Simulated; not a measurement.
# MoS₂: electron bands

A single layer of MoS₂ with a hexagonal cell, 3.1 Å from its lowest to its highest nuclei; a = 3.154 Å in the plane. These bands were taken from a PBE calculation by the program (a plane-wave cutoff of 420 eV and 9 × 9 × 1 k-points). Dots are the computed points. Zero is the top of the valence band.

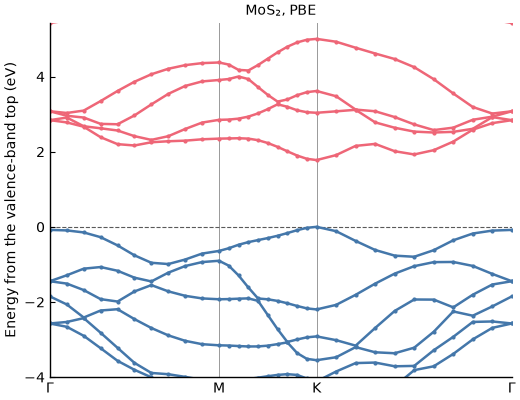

Both band edges lie at K on this path. The gap is 1.78 eV and direct on this path, to within 0.01 eV. PBE as a rule gives too small a gap, so the measured one is probably larger. The run leaves out spin–orbit coupling, which splits some of these bands by up to a few tenths of an eV.

| point | highest filled (eV) | lowest empty (eV) | difference (eV) |
| --- | --- | --- | --- |
| Γ | −0.08 | 2.84 | 2.92 |
| M | −0.64 | 2.35 | 2.99 |
| K | 0.00 | 1.78 | 1.78 |

Cost of the run (SCF and bands, PBE, MoS2, 3 atoms, k-mesh 9×9×1, cutoff 420 eV): 4.6 s of wall time on 4 threads of Arm Neoverse V1, shared host.
